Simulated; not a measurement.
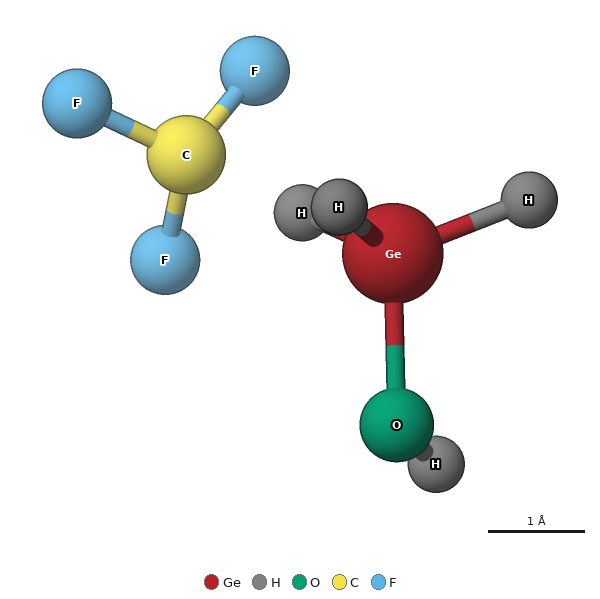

Fig. 1: The input geometry (ball-and-stick view, seen at a tilt). Sticks mark near contacts.

CH4F3GeO: molecular dynamics (part 1 of 3)

The run: molecular dynamics of CH4F3GeO, multiplicity 2. Method and program: UKS PBE/def2-SVP.

It belongs to a series of runs on one base structure; here: dynamics from the highest image of the converged band.

## The input
```yaml
crystal:
  periodic: [false, false, false]
  atoms:
    - { symbol: Ge, position_ang: [0.01072, -0.062374, -0.13716] }
    - { symbol: H, position_ang: [0.080873, -0.039631, 1.438304] }
    - { symbol: H, position_ang: [1.42753, 0.007027, -0.751337] }
    - { symbol: H, position_ang: [-0.877772, 1.119193, -0.630631] }
    - { symbol: O, position_ang: [-0.637366, -1.639123, -0.729584] }
    - { symbol: H, position_ang: [-1.567461, -1.752311, -0.460209] }
    - { symbol: C, position_ang: [0.057894, 0.056392, 3.644611] }
    - { symbol: F, position_ang: [-0.685655, -0.964805, 4.063073] }
    - { symbol: F, position_ang: [1.298509, -0.032325, 4.115084] }
    - { symbol: F, position_ang: [-0.497673, 1.218358, 3.98105] }
magnetization:
  spin_polarized: true
  initial_magnetization: 1
basis:
  gaussian: { orbitals: def2-SVP }
hamiltonian:
  xc: pbe
md:
  timestep: 0.5
  n_steps: 200
  ensemble: nve
  temperature: 300.0
  initial_velocities: maxwell_boltzmann
  seed: 7166
```

Machine: 4 threads of Arm Neoverse N1, 24 GiB of memory available, shared host.

Launch command:
```bash
dft run input.yaml --threads 4 --pin off --max-ram 5120MiB --backend cpu --events-out ev --progress --plain --runs-dir out
```

## Log
```
Engine: dft, aarch64-unknown-linux-gnu
Functional definition: PBE
  parameter kappa = 0.804
  parameter beta = 0.06672455060314922
  exchange = pbe_x(kappa = kappa, mu = beta*pi^2/3)
  correlation = pbe_c(beta = beta)
1328 factors; their error is unknown
mean field evaluation 1: about -67773.9135 eV, gradient 4.6e1 eV
mean field evaluation 2: about -67704.4715 eV, gradient 1.2e2 eV
mean field evaluation 4: about -67780.5590 eV, gradient 7.1e0 eV
mean field evaluation 8: about -67780.7017 eV, gradient 3.1e-1 eV
mean field evaluation 16: about -67780.6204 eV, gradient 3.4e-4 eV
mean field -67780.62040473 eV, -2490.8918565190 hartree, gradient 3.5e-5 eV, S^2 0.751582; 0 other end points of the search recorded, 0 dependent functions left out
the calculation of the forces begins
reference -67780.62043597 eV, -2490.8918576672 hartree; 39, 38 occupied and 83, 84 virtual orbitals, 1328 factors
md step     0: t =     0.00 fs  T =   300.0 K  F+E_penalty+E_count = -67780.62040473 eV  E_kin = 0.310224 eV  conserved = -67780.31018073 eV  (32 SCF iters)
these checks for a lower state are left out or cut short: starts, cluster_reference, orbital_swaps, neighbouring_geometries, increment
1328 factors; their error is unknown
mean field -67780.61550944 eV, -2490.8916766207 hartree, gradient 2.6e-5 eV, S^2 0.751579; 0 other end points of the search recorded, 0 dependent functions left out
the calculation of the forces begins
reference -67780.61554080 eV, -2490.8916777731 hartree; 39, 38 occupied and 83, 84 virtual orbitals, 1328 factors
md step     1: t =     0.50 fs  T =   295.4 K  F+E_penalty+E_count = -67780.61550944 eV  E_kin = 0.305480 eV  conserved = -67780.31002918 eV  (31 SCF iters)
[... from here on the SCF iterations and repeated set-up lines of each step are left out, up to the last step ...]
md step     2: t =     1.00 fs  T =   283.4 K  F+E_penalty+E_count = -67780.60280266 eV  E_kin = 0.293048 eV  conserved = -67780.30975448 eV  (32 SCF iters)
md step     3: t =     1.50 fs  T =   267.8 K  F+E_penalty+E_count = -67780.58643433 eV  E_kin = 0.276960 eV  conserved = -67780.30947441 eV  (32 SCF iters)
md step     4: t =     2.00 fs  T =   252.8 K  F+E_penalty+E_count = -67780.57073945 eV  E_kin = 0.261462 eV  conserved = -67780.30927759 eV  (32 SCF iters)
md step     5: t =     2.50 fs  T =   241.4 K  F+E_penalty+E_count = -67780.55880175 eV  E_kin = 0.249590 eV  conserved = -67780.30921168 eV  (33 SCF iters)
md step     6: t =     3.00 fs  T =   234.4 K  F+E_penalty+E_count = -67780.55165260 eV  E_kin = 0.242365 eV  conserved = -67780.30928712 eV  (33 SCF iters)
md step     7: t =     3.50 fs  T =   230.8 K  F+E_penalty+E_count = -67780.54809398 eV  E_kin = 0.238616 eV  conserved = -67780.30947816 eV  (32 SCF iters)
md step     8: t =     4.00 fs  T =   227.7 K  F+E_penalty+E_count = -67780.54513076 eV  E_kin = 0.235409 eV  conserved = -67780.30972198 eV  (34 SCF iters)
md step     9: t =     4.50 fs  T =   221.6 K  F+E_penalty+E_count = -67780.53902393 eV  E_kin = 0.229107 eV  conserved = -67780.30991667 eV  (34 SCF iters)
md step    10: t =     5.00 fs  T =   209.8 K  F+E_penalty+E_count = -67780.52690181 eV  E_kin = 0.216951 eV  conserved = -67780.30995089 eV  (34 SCF iters)
md step    11: t =     5.50 fs  T =   192.2 K  F+E_penalty+E_count = -67780.50846974 eV  E_kin = 0.198709 eV  conserved = -67780.30976043 eV  (34 SCF iters)
md step    12: t =     6.00 fs  T =   171.6 K  F+E_penalty+E_count = -67780.48688113 eV  E_kin = 0.177476 eV  conserved = -67780.30940524 eV  (34 SCF iters)
md step    13: t =     6.50 fs  T =   153.4 K  F+E_penalty+E_count = -67780.46770282 eV  E_kin = 0.158624 eV  conserved = -67780.30907929 eV  (34 SCF iters)
md step    14: t =     7.00 fs  T =   142.1 K  F+E_penalty+E_count = -67780.45594386 eV  E_kin = 0.146951 eV  conserved = -67780.30899321 eV  (34 SCF iters)
md step    15: t =     7.50 fs  T =   139.0 K  F+E_penalty+E_count = -67780.45293031 eV  E_kin = 0.143729 eV  conserved = -67780.30920112 eV  (34 SCF iters)
md step    16: t =     8.00 fs  T =   141.1 K  F+E_penalty+E_count = -67780.45550259 eV  E_kin = 0.145949 eV  conserved = -67780.30955354 eV  (34 SCF iters)
md step    17: t =     8.50 fs  T =   143.5 K  F+E_penalty+E_count = -67780.45821560 eV  E_kin = 0.148388 eV  conserved = -67780.30982712 eV  (33 SCF iters)
md step    18: t =     9.00 fs  T =   142.0 K  F+E_penalty+E_count = -67780.45668861 eV  E_kin = 0.146798 eV  conserved = -67780.30989064 eV  (33 SCF iters)
md step    19: t =     9.50 fs  T =   135.3 K  F+E_penalty+E_count = -67780.44969996 eV  E_kin = 0.139947 eV  conserved = -67780.30975306 eV  (33 SCF iters)
md step    20: t =    10.00 fs  T =   125.4 K  F+E_penalty+E_count = -67780.43918015 eV  E_kin = 0.129671 eV  conserved = -67780.30950894 eV  (34 SCF iters)
md step    21: t =    10.50 fs  T =   115.6 K  F+E_penalty+E_count = -67780.42880993 eV  E_kin = 0.119541 eV  conserved = -67780.30926894 eV  (33 SCF iters)
md step    22: t =    11.00 fs  T =   109.5 K  F+E_penalty+E_count = -67780.42230488 eV  E_kin = 0.113190 eV  conserved = -67780.30911475 eV  (33 SCF iters)
md step    23: t =    11.50 fs  T =   109.3 K  F+E_penalty+E_count = -67780.42208494 eV  E_kin = 0.112995 eV  conserved = -67780.30909007 eV  (34 SCF iters)
md step    24: t =    12.00 fs  T =   115.4 K  F+E_penalty+E_count = -67780.42853822 eV  E_kin = 0.119335 eV  conserved = -67780.30920331 eV  (33 SCF iters)
md step    25: t =    12.50 fs  T =   126.1 K  F+E_penalty+E_count = -67780.43987602 eV  E_kin = 0.130447 eV  conserved = -67780.30942885 eV  (33 SCF iters)
md step    26: t =    13.00 fs  T =   138.2 K  F+E_penalty+E_count = -67780.45256693 eV  E_kin = 0.142863 eV  conserved = -67780.30970408 eV  (32 SCF iters)
md step    27: t =    13.50 fs  T =   147.4 K  F+E_penalty+E_count = -67780.46237646 eV  E_kin = 0.152447 eV  conserved = -67780.30992956 eV  (32 SCF iters)
md step    28: t =    14.00 fs  T =   150.8 K  F+E_penalty+E_count = -67780.46595013 eV  E_kin = 0.155957 eV  conserved = -67780.30999325 eV  (31 SCF iters)
md step    29: t =    14.50 fs  T =   147.7 K  F+E_penalty+E_count = -67780.46251904 eV  E_kin = 0.152689 eV  conserved = -67780.30982969 eV  (31 SCF iters)
md step    30: t =    15.00 fs  T =   140.5 K  F+E_penalty+E_count = -67780.45479729 eV  E_kin = 0.145302 eV  conserved = -67780.30949494 eV  (31 SCF iters)
md step    31: t =    15.50 fs  T =   134.3 K  F+E_penalty+E_count = -67780.44801004 eV  E_kin = 0.138831 eV  conserved = -67780.30917944 eV  (33 SCF iters)
md step    32: t =    16.00 fs  T =   133.3 K  F+E_penalty+E_count = -67780.44697970 eV  E_kin = 0.137886 eV  conserved = -67780.30909392 eV  (33 SCF iters)
md step    33: t =    16.50 fs  T =   139.0 K  F+E_penalty+E_count = -67780.45301158 eV  E_kin = 0.143716 eV  conserved = -67780.30929520 eV  (33 SCF iters)
md step    34: t =    17.00 fs  T =   148.4 K  F+E_penalty+E_count = -67780.46306307 eV  E_kin = 0.153428 eV  conserved = -67780.30963506 eV  (33 SCF iters)
md step    35: t =    17.50 fs  T =   156.7 K  F+E_penalty+E_count = -67780.47192069 eV  E_kin = 0.162031 eV  conserved = -67780.30988988 eV  (33 SCF iters)
md step    36: t =    18.00 fs  T =   160.2 K  F+E_penalty+E_count = -67780.47554278 eV  E_kin = 0.165613 eV  conserved = -67780.30992929 eV  (33 SCF iters)
md step    37: t =    18.50 fs  T =   158.0 K  F+E_penalty+E_count = -67780.47313205 eV  E_kin = 0.163367 eV  conserved = -67780.30976537 eV  (33 SCF iters)
md step    38: t =    19.00 fs  T =   152.4 K  F+E_penalty+E_count = -67780.46706937 eV  E_kin = 0.157571 eV  conserved = -67780.30949832 eV  (33 SCF iters)
md step    39: t =    19.50 fs  T =   147.2 K  F+E_penalty+E_count = -67780.46142332 eV  E_kin = 0.152179 eV  conserved = -67780.30924411 eV  (34 SCF iters)
md step    40: t =    20.00 fs  T =   146.1 K  F+E_penalty+E_count = -67780.46015026 eV  E_kin = 0.151062 eV  conserved = -67780.30908797 eV  (33 SCF iters)
md step    41: t =    20.50 fs  T =   151.5 K  F+E_penalty+E_count = -67780.46570814 eV  E_kin = 0.156633 eV  conserved = -67780.30907468 eV  (28 SCF iters)
md step    42: t =    21.00 fs  T =   163.5 K  F+E_penalty+E_count = -67780.47830623 eV  E_kin = 0.169096 eV  conserved = -67780.30921062 eV  (33 SCF iters)
md step    43: t =    21.50 fs  T =   180.2 K  F+E_penalty+E_count = -67780.49579759 eV  E_kin = 0.186333 eV  conserved = -67780.30946484 eV  (34 SCF iters)
md step    44: t =    22.00 fs  T =   197.7 K  F+E_penalty+E_count = -67780.51420957 eV  E_kin = 0.204445 eV  conserved = -67780.30976470 eV  (34 SCF iters)
md step    45: t =    22.50 fs  T =   211.7 K  F+E_penalty+E_count = -67780.52894559 eV  E_kin = 0.218947 eV  conserved = -67780.30999814 eV  (33 SCF iters)
md step    46: t =    23.00 fs  T =   219.1 K  F+E_penalty+E_count = -67780.53656432 eV  E_kin = 0.226520 eV  conserved = -67780.31004460 eV  (32 SCF iters)
md step    47: t =    23.50 fs  T =   219.3 K  F+E_penalty+E_count = -67780.53661004 eV  E_kin = 0.226767 eV  conserved = -67780.30984275 eV  (33 SCF iters)
md step    48: t =    24.00 fs  T =   215.6 K  F+E_penalty+E_count = -67780.53241141 eV  E_kin = 0.222937 eV  conserved = -67780.30947487 eV  (32 SCF iters)
md step    49: t =    24.50 fs  T =   213.3 K  F+E_penalty+E_count = -67780.52970558 eV  E_kin = 0.220542 eV  conserved = -67780.30916399 eV  (32 SCF iters)
md step    50: t =    25.00 fs  T =   216.7 K  F+E_penalty+E_count = -67780.53324556 eV  E_kin = 0.224117 eV  conserved = -67780.30912808 eV  (33 SCF iters)
md step    51: t =    25.50 fs  T =   226.5 K  F+E_penalty+E_count = -67780.54357868 eV  E_kin = 0.234185 eV  conserved = -67780.30939395 eV  (32 SCF iters)
md step    52: t =    26.00 fs  T =   238.7 K  F+E_penalty+E_count = -67780.55665310 eV  E_kin = 0.246880 eV  conserved = -67780.30977357 eV  (32 SCF iters)
md step    53: t =    26.50 fs  T =   248.1 K  F+E_penalty+E_count = -67780.56659012 eV  E_kin = 0.256561 eV  conserved = -67780.31002914 eV  (32 SCF iters)
md step    54: t =    27.00 fs  T =   250.7 K  F+E_penalty+E_count = -67780.56926379 eV  E_kin = 0.259219 eV  conserved = -67780.31004511 eV  (31 SCF iters)
md step    55: t =    27.50 fs  T =   245.9 K  F+E_penalty+E_count = -67780.56417195 eV  E_kin = 0.254314 eV  conserved = -67780.30985757 eV  (31 SCF iters)
md step    56: t =    28.00 fs  T =   236.4 K  F+E_penalty+E_count = -67780.55402015 eV  E_kin = 0.244438 eV  conserved = -67780.30958205 eV  (31 SCF iters)
md step    57: t =    28.50 fs  T =   226.0 K  F+E_penalty+E_count = -67780.54300074 eV  E_kin = 0.233666 eV  conserved = -67780.30933524 eV  (32 SCF iters)
md step    58: t =    29.00 fs  T =   218.3 K  F+E_penalty+E_count = -67780.53495185 eV  E_kin = 0.225754 eV  conserved = -67780.30919743 eV  (32 SCF iters)
md step    59: t =    29.50 fs  T =   215.5 K  F+E_penalty+E_count = -67780.53204221 eV  E_kin = 0.222837 eV  conserved = -67780.30920547 eV  (33 SCF iters)
md step    60: t =    30.00 fs  T =   217.4 K  F+E_penalty+E_count = -67780.53414554 eV  E_kin = 0.224789 eV  conserved = -67780.30935606 eV  (32 SCF iters)
md step    61: t =    30.50 fs  T =   221.7 K  F+E_penalty+E_count = -67780.53888754 eV  E_kin = 0.229280 eV  conserved = -67780.30960747 eV  (33 SCF iters)
md step    62: t =    31.00 fs  T =   224.8 K  F+E_penalty+E_count = -67780.54235897 eV  E_kin = 0.232485 eV  conserved = -67780.30987357 eV  (33 SCF iters)
md step    63: t =    31.50 fs  T =   222.9 K  F+E_penalty+E_count = -67780.54051293 eV  E_kin = 0.230478 eV  conserved = -67780.31003493 eV  (33 SCF iters)
md step    64: t =    32.00 fs  T =   213.8 K  F+E_penalty+E_count = -67780.53103491 eV  E_kin = 0.221054 eV  conserved = -67780.30998089 eV  (31 SCF iters)
md step    65: t =    32.50 fs  T =   198.5 K  F+E_penalty+E_count = -67780.51497840 eV  E_kin = 0.205289 eV  conserved = -67780.30968974 eV  (32 SCF iters)
md step    66: t =    33.00 fs  T =   181.5 K  F+E_penalty+E_count = -67780.49696281 eV  E_kin = 0.187669 eV  conserved = -67780.30929397 eV  (32 SCF iters)
md step    67: t =    33.50 fs  T =   168.3 K  F+E_penalty+E_count = -67780.48306865 eV  E_kin = 0.174033 eV  conserved = -67780.30903537 eV  (32 SCF iters)
md step    68: t =    34.00 fs  T =   162.6 K  F+E_penalty+E_count = -67780.47722851 eV  E_kin = 0.168144 eV  conserved = -67780.30908459 eV  (32 SCF iters)
md step    69: t =    34.50 fs  T =   163.7 K  F+E_penalty+E_count = -67780.47871524 eV  E_kin = 0.169322 eV  conserved = -67780.30939332 eV  (32 SCF iters)
md step    70: t =    35.00 fs  T =   167.4 K  F+E_penalty+E_count = -67780.48284468 eV  E_kin = 0.173104 eV  conserved = -67780.30974044 eV  (32 SCF iters)
md step    71: t =    35.50 fs  T =   168.6 K  F+E_penalty+E_count = -67780.48423869 eV  E_kin = 0.174319 eV  conserved = -67780.30991990 eV  (33 SCF iters)
md step    72: t =    36.00 fs  T =   164.5 K  F+E_penalty+E_count = -67780.47996490 eV  E_kin = 0.170095 eV  conserved = -67780.30987020 eV  (32 SCF iters)
md step    73: t =    36.50 fs  T =   155.6 K  F+E_penalty+E_count = -67780.47060161 eV  E_kin = 0.160943 eV  conserved = -67780.30965888 eV  (33 SCF iters)
md step    74: t =    37.00 fs  T =   145.0 K  F+E_penalty+E_count = -67780.45929707 eV  E_kin = 0.149893 eV  conserved = -67780.30940450 eV  (33 SCF iters)
md step    75: t =    37.50 fs  T =   136.1 K  F+E_penalty+E_count = -67780.44997185 eV  E_kin = 0.140762 eV  conserved = -67780.30920937 eV  (33 SCF iters)
md step    76: t =    38.00 fs  T =   132.1 K  F+E_penalty+E_count = -67780.44568907 eV  E_kin = 0.136554 eV  conserved = -67780.30913464 eV  (33 SCF iters)
md step    77: t =    38.50 fs  T =   133.9 K  F+E_penalty+E_count = -67780.44763331 eV  E_kin = 0.138432 eV  conserved = -67780.30920140 eV  (33 SCF iters)
md step    78: t =    39.00 fs  T =   140.6 K  F+E_penalty+E_count = -67780.45474697 eV  E_kin = 0.145352 eV  conserved = -67780.30939463 eV  (33 SCF iters)
md step    79: t =    39.50 fs  T =   149.2 K  F+E_penalty+E_count = -67780.46397962 eV  E_kin = 0.154316 eV  conserved = -67780.30966331 eV  (32 SCF iters)
md step    80: t =    40.00 fs  T =   155.9 K  F+E_penalty+E_count = -67780.47114498 eV  E_kin = 0.161227 eV  conserved = -67780.30991799 eV  (32 SCF iters)
md step    81: t =    40.50 fs  T =   157.0 K  F+E_penalty+E_count = -67780.47237209 eV  E_kin = 0.162328 eV  conserved = -67780.31004382 eV  (32 SCF iters)
md step    82: t =    41.00 fs  T =   150.8 K  F+E_penalty+E_count = -67780.46589072 eV  E_kin = 0.155943 eV  conserved = -67780.30994731 eV  (33 SCF iters)
md step    83: t =    41.50 fs  T =   139.0 K  F+E_penalty+E_count = -67780.45339692 eV  E_kin = 0.143765 eV  conserved = -67780.30963231 eV  (33 SCF iters)
md step    84: t =    42.00 fs  T =   126.3 K  F+E_penalty+E_count = -67780.43987102 eV  E_kin = 0.130622 eV  conserved = -67780.30924855 eV  (32 SCF iters)
md step    85: t =    42.50 fs  T =   118.2 K  F+E_penalty+E_count = -67780.43122895 eV  E_kin = 0.122202 eV  conserved = -67780.30902701 eV  (32 SCF iters)
md step    86: t =    43.00 fs  T =   117.7 K  F+E_penalty+E_count = -67780.43086025 eV  E_kin = 0.121753 eV  conserved = -67780.30910764 eV  (33 SCF iters)
md step    87: t =    43.50 fs  T =   123.9 K  F+E_penalty+E_count = -67780.43756326 eV  E_kin = 0.128145 eV  conserved = -67780.30941835 eV  (33 SCF iters)
md step    88: t =    44.00 fs  T =   132.3 K  F+E_penalty+E_count = -67780.44659136 eV  E_kin = 0.136850 eV  conserved = -67780.30974171 eV  (33 SCF iters)
```

Time and hardware: the PBE/def2-SVP dynamics run behind this (10 atoms in its input) took 11 min (wall time) on 4 threads of Arm Neoverse N1. The machine was shared, so the time is rough. The program was a development build.
